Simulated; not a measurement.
## GaH4ClO: nudged elastic band

GaH4ClO, computed with RKS B3LYP-D4/def2-mTZVP.

It belongs to a series of runs on one base structure; here: band between the two ends. Figures and captions count atoms from 1; the log counts them from 0 in places.

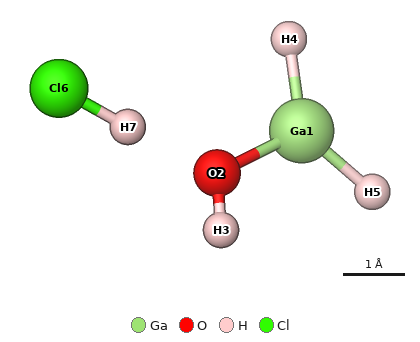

**Figure 1.** The input geometry (ball-and-stick view, seen at an oblique angle; atoms are numbered from 1 in the order of the input). Sticks mark near contacts. Bond lengths as drawn: Cl–H 1.33 Å, Ga–H 1.55 to 1.56 Å, Ga–O 1.82 Å and H–O 0.97 Å.

**The input**
```yaml
crystal:
  periodic: [false, false, false]
  atoms:
    - { symbol: Ga, position_ang: [-0.138295, -0.478404, -0.189139] }
    - { symbol: O, position_ang: [-0.480269, 0.444783, 1.341361] }
    - { symbol: H, position_ang: [-1.20949, 0.121841, 1.887348] }
    - { symbol: H, position_ang: [1.046732, 0.128533, -0.99052] }
    - { symbol: H, position_ang: [-1.06895, -1.709324, -0.449235] }
    - { symbol: Cl, position_ang: [0.857289, 3.004828, 2.292537] }
    - { symbol: H, position_ang: [0.257183, 1.881045, 1.904549] }
basis:
  gaussian: { orbitals: def2-mTZVP }
hamiltonian:
  xc: b3lyp
  dispersion: d4
neb:
  order_check: false
  images: 7
  f_tol: 0.03
  max_iterations: 60
  final_atoms:
    - { symbol: Ga, position_ang: [0.07797702, 0.39592809, -0.12815148] }
    - { symbol: O, position_ang: [-0.09758356, 0.02435556, 2.01549271] }
    - { symbol: H, position_ang: [-1.00631809, -0.2215393, 2.24799271] }
    - { symbol: H, position_ang: [1.4927918, -0.18778791, -0.43125358] }
    - { symbol: H, position_ang: [-1.32812306, -0.13577078, -0.56933603] }
    - { symbol: Cl, position_ang: [0.10273796, 2.59174948, 0.2986404] }
    - { symbol: H, position_ang: [0.02271794, 0.92636685, 2.36351628] }
  initial_path:
    images:
      - { positions_ang: [[-0.138295, -0.478404, -0.189139], [-0.480269, 0.444783, 1.341361], [-1.20949, 0.121841, 1.887348], [1.046732, 0.128533, -0.99052], [-1.06895, -1.709324, -0.449235], [0.857289, 3.004828, 2.292537], [0.257183, 1.881045, 1.904549]] }
      - { positions_ang: [[-0.0895927, -0.37522167, -0.12891229], [-0.38757741, 0.36000143, 1.55062779], [-1.16876832, 0.05647529, 2.0315732], [1.15323812, 0.06119782, -0.8982762], [-1.11119518, -1.31105251, -0.54570946], [0.67911336, 2.85294369, 1.88593814], [0.18898213, 1.74895793, 1.90165982]] }
      - { positions_ang: [[-0.04089041, -0.27203933, -0.06868557], [-0.29488582, 0.27521987, 1.75989457], [-1.12804663, -0.00889041, 2.1757984], [1.25974424, -0.00613735, -0.8060324], [-1.15344036, -0.91278101, -0.64218393], [0.50093772, 2.70105939, 1.47933928], [0.12078126, 1.61687086, 1.89877065]] }
      - { positions_ang: [[0.00781189, -0.168857, -0.00845886], [-0.20219423, 0.1904383, 1.96916136], [-1.08732495, -0.07425612, 2.32002361], [1.36625036, -0.07347253, -0.71378861], [-1.19568554, -0.51450952, -0.73865839], [0.32276208, 2.54917508, 1.07274042], [0.05258039, 1.48478379, 1.89588147]] }
      - { positions_ang: [[0.05651419, -0.06567467, 0.05176786], [-0.10950263, 0.10565673, 2.17842814], [-1.04660327, -0.13962183, 2.46424881], [1.47275648, -0.14080771, -0.62154481], [-1.23793072, -0.11623803, -0.83513286], [0.14458644, 2.39729077, 0.66614156], [-0.01562049, 1.35269672, 1.89299229]] }
      - { positions_ang: [[0.06187989, 0.04972602, 0.00678802], [-0.10652286, 0.08533144, 2.13769429], [-1.03653197, -0.1601012, 2.41018478], [1.47776531, -0.15255276, -0.573972], [-1.26047881, -0.12112122, -0.76868365], [0.13412432, 2.44590545, 0.57426627], [-0.00603588, 1.24611426, 2.01062329]] }
      - { positions_ang: [[0.0672456, 0.16512671, -0.03819181], [-0.1035431, 0.06500614, 2.09696043], [-1.02646068, -0.18058057, 2.35612076], [1.48277414, -0.16429781, -0.52639919], [-1.28302689, -0.1260044, -0.70223445], [0.1236622, 2.49452013, 0.48239098], [0.00354873, 1.13953179, 2.12825429]] }
      - { positions_ang: [[0.07261131, 0.2805274, -0.08317165], [-0.10056333, 0.04468085, 2.05622657], [-1.01638939, -0.20105993, 2.30205673], [1.48778297, -0.17604286, -0.47882639], [-1.30557498, -0.13088759, -0.63578524], [0.11320008, 2.54313481, 0.39051569], [0.01313333, 1.03294932, 2.24588528]] }
      - { positions_ang: [[0.07797702, 0.39592809, -0.12815148], [-0.09758356, 0.02435556, 2.01549271], [-1.00631809, -0.2215393, 2.24799271], [1.4927918, -0.18778791, -0.43125358], [-1.32812306, -0.13577078, -0.56933603], [0.10273796, 2.59174948, 0.2986404], [0.02271794, 0.92636685, 2.36351628]] }
```

Run on 2 threads of Intel Xeon (Granite Rapids), 32 GiB of memory available, shared host.

Launched with:
```bash
dft run input.yaml --threads 2 --pin off --max-ram 3072MiB --backend cpu --events-out ev --progress --plain --runs-dir out
```

**Log**
```
Engine: dft, x86_64-unknown-linux-gnu
Functional definition: B3LYP
  parameter a0 = 0.2
  parameter ax = 0.72
  parameter ac = 0.81
  exchange = (1 - a0 - ax)*slater_x + ax*b88_x + a0*exact_x
  correlation = (1 - ac)*vwn_rpa_c + ac*lyp_c
936 factors; integrals over basis functions are off by at most 6.1e-4 eV
mean field evaluation 1: about -67010.2077 eV, gradient 6.4e1 eV
mean field evaluation 2: about -66970.6153 eV, gradient 1.5e2 eV
mean field evaluation 4: about -67016.3686 eV, gradient 9.9e0 eV
mean field evaluation 8: about -67016.4909 eV, gradient 1.3e-1 eV
mean field evaluation 16: about -67016.4910 eV, gradient 1.0e-5 eV
mean field -67016.49095316 eV, -2462.8106171194 hartree, gradient 1.0e-5 eV, S^2 0.000000; 0 other end points of the search recorded, 0 dependent functions left out
the calculation of the forces begins
reference -67016.49122404 eV, -2462.8106270742 hartree; 30, 30 occupied and 64, 64 virtual orbitals, 936 factors
936 factors; integrals over basis functions are off by at most 9.2e-4 eV
mean field -67017.54098194 eV, -2462.8492049656 hartree, gradient 3.1e-5 eV, S^2 0.000000; 0 other end points of the search recorded, 0 dependent functions left out
[... from here on the field's lines of each further geometry are left out, up to the last ...]
NEB iter   1: max|band force component| = 5.245e0 eV/Å  barrier→ = 0.9607 eV  barrier← = 2.0518 eV  Δτ_max = 0.1909 Å  (231 SCF iters)
NEB iter   2: max|band force component| = 1.563e0 eV/Å  barrier→ = 0.1703 eV  barrier← = 1.2614 eV  Δτ_max = 0.1919 Å  (204 SCF iters)
NEB iter   3: max|band force component| = 1.493e0 eV/Å  barrier→ = 0.1239 eV  barrier← = 1.2150 eV  Δτ_max = 0.1993 Å  (204 SCF iters)
NEB iter   4: max|band force component| = 9.877e-1 eV/Å  barrier→ = 0.1057 eV  barrier← = 1.1968 eV  Δτ_max = 0.1983 Å  (201 SCF iters)
NEB iter   5: max|band force component| = 5.896e-1 eV/Å  barrier→ = 0.1488 eV  barrier← = 1.2399 eV  Δτ_max = 0.1965 Å  (204 SCF iters)
NEB iter   6: max|band force component| = 5.439e-1 eV/Å  barrier→ = 0.2048 eV  barrier← = 1.2959 eV  Δτ_max = 0.0749 Å  (205 SCF iters)
NEB iter   7: max|band force component| = 3.803e-1 eV/Å  barrier→ = 0.1950 eV  barrier← = 1.2861 eV  CI = image 4  Δτ_max = 0.1165 Å  (202 SCF iters)
NEB iter   8: max|band force component| = 2.843e-1 eV/Å  barrier→ = 0.1483 eV  barrier← = 1.2394 eV  CI = image 4  Δτ_max = 0.1982 Å  (203 SCF iters)
NEB iter   9: max|band force component| = 2.479e-1 eV/Å  barrier→ = 0.0940 eV  barrier← = 1.1851 eV  CI = image 4  Δτ_max = 0.1368 Å  (202 SCF iters)
NEB iter  10: max|band force component| = 2.863e-1 eV/Å  barrier→ = 0.0673 eV  barrier← = 1.1584 eV  CI = image 4  Δτ_max = 0.0681 Å  (200 SCF iters)
NEB iter  11: max|band force component| = 2.581e-1 eV/Å  barrier→ = 0.0483 eV  barrier← = 1.1394 eV  CI = image 4  Δτ_max = 0.0686 Å  (198 SCF iters)
NEB iter  12: max|band force component| = 2.486e-1 eV/Å  barrier→ = 0.0414 eV  barrier← = 1.1325 eV  CI = image 4  Δτ_max = 0.0510 Å  (203 SCF iters)
NEB iter  13: max|band force component| = 1.106e-1 eV/Å  barrier→ = 0.0400 eV  barrier← = 1.1312 eV  CI = image 4  Δτ_max = 0.0458 Å  (192 SCF iters)
NEB iter  14: max|band force component| = 1.260e-1 eV/Å  barrier→ = 0.0400 eV  barrier← = 1.1311 eV  CI = image 4  Δτ_max = 0.0099 Å  (199 SCF iters)
NEB iter  15: max|band force component| = 7.719e-2 eV/Å  barrier→ = 0.0397 eV  barrier← = 1.1309 eV  CI = image 4  Δτ_max = 0.0129 Å  (168 SCF iters)
the calculation of the forces begins
reference -67017.45308381 eV, -2462.8459747689 hartree; 30, 30 occupied and 64, 64 virtual orbitals, 936 factors
936 factors; integrals over basis functions are off by at most 7.0e-4 eV
mean field evaluation 960: about -66973.3930 eV, gradient 1.5e2 eV
mean field -67016.41684214 eV, -2462.8078935898 hartree, gradient 1.8e-5 eV, S^2 0.000000; 1 other end points of the search recorded, 0 dependent functions left out
the calculation of the forces begins
reference -67016.41709673 eV, -2462.8079029457 hartree; 30, 30 occupied and 64, 64 virtual orbitals, 936 factors
NEB iter  16: max|band force component| = 2.264e-2 eV/Å  barrier→ = 0.0397 eV  barrier← = 1.1308 eV  CI = image 4  Δτ_max = 0.0000 Å  (350 SCF iters)
```

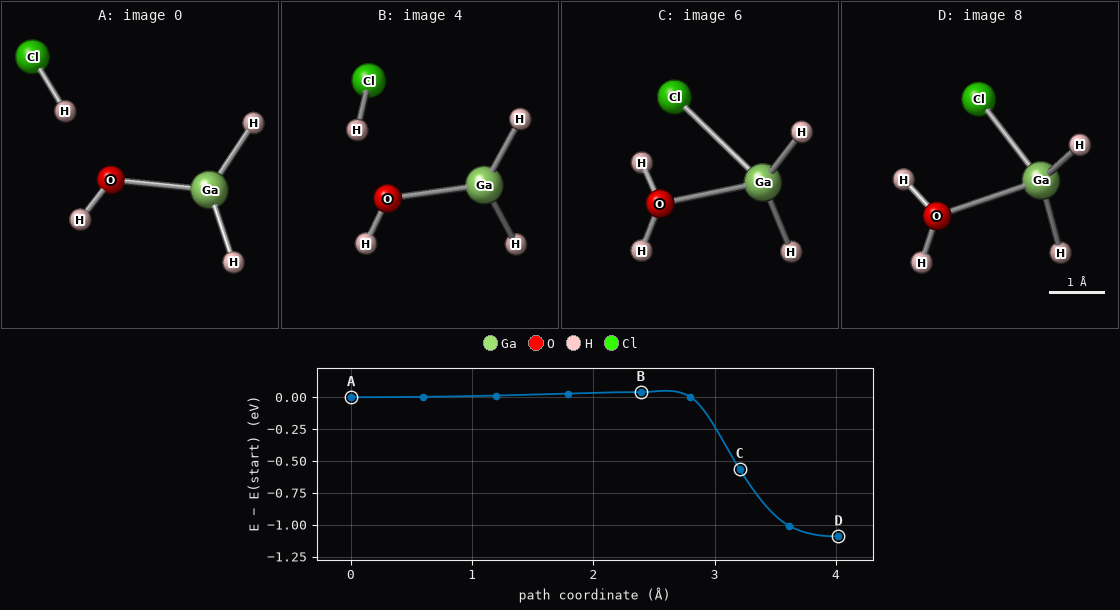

**Figure 2.** Images of the last band (counted from 0; ball-and-stick, seen at a tilt) above the energy along the path; the line is a cubic interpolation that uses the forces. The highest image is number 4, 0.040 eV above the start and 1.131 eV above the end (the climbing image); the end lies 1.091 eV below the start. The path is 4.02 Å long. The band converged in 16 iterations.

```
Total energy: -67016.61680142 eV, -2462.8152419579 hartree
Atom 0 at    -0.021838    -0.211092     0.021484 Å, force    -0.002539     0.001126    -0.009421 eV/Å
Atom 1 at    -0.124933    -0.035211     1.854766 Å, force    -0.006861    -0.000142     0.021620 eV/Å
Atom 2 at    -1.012512    -0.165715     2.216349 Å, force     0.008954     0.000745    -0.010510 eV/Å
Atom 3 at     1.446270    -0.227345    -0.485125 Å, force    -0.000781     0.000276     0.000102 eV/Å
Atom 4 at    -1.388132    -0.425604    -0.705701 Å, force     0.001028    -0.000872     0.001364 eV/Å
Atom 5 at     0.238883     2.804064     1.102694 Å, force     0.002139     0.009959    -0.003612 eV/Å
Atom 6 at     0.126462     1.654205     1.792435 Å, force    -0.001939    -0.011092     0.000457 eV/Å
Dipole moment:    -0.285251    -0.477990    -0.082771 e Å
this run last wrote the band of iteration 16 to [file]
```

**The last band as extended XYZ (Å, eV, eV/Å)**
```
7
Properties=species:S:1:pos:R:3:forces:R:3 image=0 energy=-67016.65623
Ga   -0.1383   -0.4784   -0.1891   -0.0102  -0.0112  -0.0011
O    -0.4803    0.4448    1.3414   -0.0154  -0.0223  -0.0090
H    -1.2095    0.1218    1.8873    0.0138   0.0127  -0.0017
H     1.0467    0.1285   -0.9905   -0.0083  -0.0049   0.0052
H    -1.0690   -1.7093   -0.4492    0.0208   0.0274   0.0069
Cl    0.8573    3.0048    2.2925    0.0001  -0.0005   0.0003
H     0.2572    1.8810    1.9045   -0.0008  -0.0013  -0.0006
7
Properties=species:S:1:pos:R:3:forces:R:3 image=1 energy=-67016.65310
Ga   -0.1248   -0.4575   -0.1651   -0.0009  -0.0021  -0.0012
O    -0.3262    0.2896    1.4832    0.0001   0.0050  -0.0005
H    -1.1257    0.0495    1.9700   -0.0028  -0.0001  -0.0030
H     1.1812    0.0094   -0.8643   -0.0018   0.0012  -0.0020
H    -1.2627   -1.4360   -0.5998    0.0020  -0.0055   0.0017
Cl    0.6723    3.0938    2.0847    0.0031   0.0002   0.0045
H     0.2502    1.8446    1.8883    0.0003   0.0012   0.0004
7
Properties=species:S:1:pos:R:3:forces:R:3 image=2 energy=-67016.64344
Ga   -0.0948   -0.4086   -0.1118   -0.0028  -0.0035  -0.0024
O    -0.2268    0.1525    1.6201   -0.0013   0.0052  -0.0031
H    -1.0764   -0.0153    2.0497   -0.0025   0.0027  -0.0053
H     1.3027   -0.1062   -0.7181   -0.0024   0.0007  -0.0038
H    -1.3688   -1.1034   -0.6908    0.0022  -0.0132   0.0018
Cl    0.5053    3.0889    1.7936    0.0052   0.0023   0.0123
H     0.2231    1.7853    1.8541    0.0016   0.0058   0.0006
7
Properties=species:S:1:pos:R:3:forces:R:3 image=3 energy=-67016.62738
Ga   -0.0603   -0.3306   -0.0448   -0.0031  -0.0088   0.0069
O    -0.1678    0.0415    1.7460   -0.0060   0.0009  -0.0072
H    -1.0443   -0.0863    2.1345    0.0047   0.0059  -0.0101
H     1.3892   -0.1898   -0.5836   -0.0011   0.0011  -0.0052
H    -1.4019   -0.7566   -0.7221   -0.0021  -0.0154  -0.0024
Cl    0.3662    2.9946    1.4506    0.0043   0.0019   0.0173
H     0.1831    1.7205    1.8163    0.0032   0.0144   0.0006
7
Properties=species:S:1:pos:R:3:forces:R:3 image=4 energy=-67016.61655
Ga   -0.0218   -0.2111    0.0215   -0.0025   0.0011  -0.0094
O    -0.1249   -0.0352    1.8548   -0.0069  -0.0001   0.0216
H    -1.0125   -0.1657    2.2163    0.0090   0.0007  -0.0105
H     1.4463   -0.2273   -0.4851   -0.0008   0.0003   0.0001
H    -1.3881   -0.4256   -0.7057    0.0010  -0.0009   0.0014
Cl    0.2389    2.8041    1.1027    0.0021   0.0100  -0.0036
H     0.1265    1.6542    1.7924   -0.0019  -0.0111   0.0005
7
Properties=species:S:1:pos:R:3:forces:R:3 image=5 energy=-67016.65288
Ga    0.0079   -0.0474   -0.0019    0.0280   0.2366  -0.0386
O    -0.1078    0.0840    1.8995    0.0352   0.1599   0.0855
H    -0.9880   -0.1183    2.2509    0.0379   0.1015   0.0329
H     1.4724   -0.2093   -0.4797    0.0342   0.0149   0.0152
H    -1.3716   -0.3625   -0.6672    0.0250   0.0980   0.0606
Cl    0.2077    2.6500    0.9890   -0.0407  -0.2382  -0.1692
H     0.0437    1.3967    1.8063   -0.1195  -0.3726   0.0136
7
Properties=species:S:1:pos:R:3:forces:R:3 image=6 energy=-67017.21956
Ga    0.0361    0.1492   -0.0506    0.0962   0.7693  -0.1901
O    -0.0957    0.1238    1.9572    0.0507   0.1578   0.2478
H    -0.9837   -0.1007    2.2753    0.0048   0.1104   0.0944
H     1.4864   -0.2026   -0.4742    0.0418  -0.0197   0.0324
H    -1.3477   -0.3148   -0.6347    0.0822   0.1976   0.1407
Cl    0.1786    2.5669    0.7940   -0.0758  -0.3364  -0.8022
H    -0.0097    1.1714    1.9299   -0.2000  -0.8791   0.4769
7
Properties=species:S:1:pos:R:3:forces:R:3 image=7 energy=-67017.66301
Ga    0.0671    0.3104   -0.1016    0.0410   0.2067  -0.0647
O    -0.0948    0.0734    2.0096   -0.0053  -0.0553   0.0770
H    -0.9954   -0.1503    2.2898   -0.0191  -0.0500   0.0222
H     1.4939   -0.1973   -0.4666    0.0097  -0.0129   0.0199
H    -1.3247   -0.2145   -0.6021    0.0294   0.1239   0.0506
Cl    0.1376    2.5205    0.5446   -0.0469  -0.0633  -0.3562
H    -0.0195    1.0511    2.1232   -0.0088  -0.1491   0.2513
7
Properties=species:S:1:pos:R:3:forces:R:3 image=8 energy=-67017.74736
Ga    0.0780    0.3959   -0.1282    0.0104  -0.0097  -0.0162
O    -0.0976    0.0244    2.0155   -0.0004   0.0174  -0.0078
H    -1.0063   -0.2215    2.2480   -0.0042  -0.0069   0.0043
H     1.4928   -0.1878   -0.4313   -0.0045   0.0041  -0.0002
H    -1.3281   -0.1358   -0.5693   -0.0019   0.0023   0.0022
Cl    0.1027    2.5917    0.2986    0.0000  -0.0090   0.0065
H     0.0227    0.9264    2.3635    0.0006   0.0018   0.0112
```

**Results in brief**

- outcome: converged
- highest image above the start: 0.040 eV
- highest image above the end: 1.131 eV
- wall time: 2 min (CPU time 3.7 min)
- peak memory: 0.21 GiB

**Notes**

Whether the highest image is a saddle point, and of what order, was not checked.
